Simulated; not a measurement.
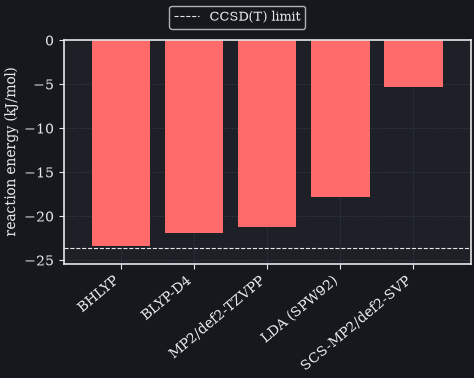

Electronic reaction energy of C₂H₁₀ClNSi₂ (CN(C)[SiH]([SiH3])Cl) + BHSCl₂ (SB(Cl)Cl) → CH₃BCl₂S (CSB(Cl)Cl) + CH₈ClNSi₂ (CN[SiH]([SiH3])Cl) (SMILES in brackets) at several levels (functionals in def2-TZVPP unless a basis is named), isolated molecules at PBE0-D4 triple-zeta geometries, minima by their frequencies, no zero-point or thermal terms. The line is frozen-core CCSD(T) at the basis limit (MP2 extrapolated from triple and quadruple zeta, plus CCSD(T) less MP2 in a smaller set). No dispersion term is added to BHLYP. The distance of MP2/def2-TZVPP and SCS-MP2/def2-SVP to the limit includes basis error. The limit lies 4.8 kJ/mol from CCSD(T)/def2-TZVPP, so the line itself is uncertain by a part of that.

What range do the values span, the line included?

From −23.6 kJ/mol (CCSD(T) limit) to −5.3 kJ/mol (SCS-MP2/def2-SVP).

What do zero-point energy and temperature add?

Zero-point change 3.6 kJ/mol; at 298.15 K and 1 bar the CCSD(T) limit plus thermal terms gives an enthalpy of reaction of −18.8 and a free energy of −21.8 kJ/mol (harmonic PBE0-D4 modes, ideal gas).

Known limits of this run: one conformer of each flexible molecule.
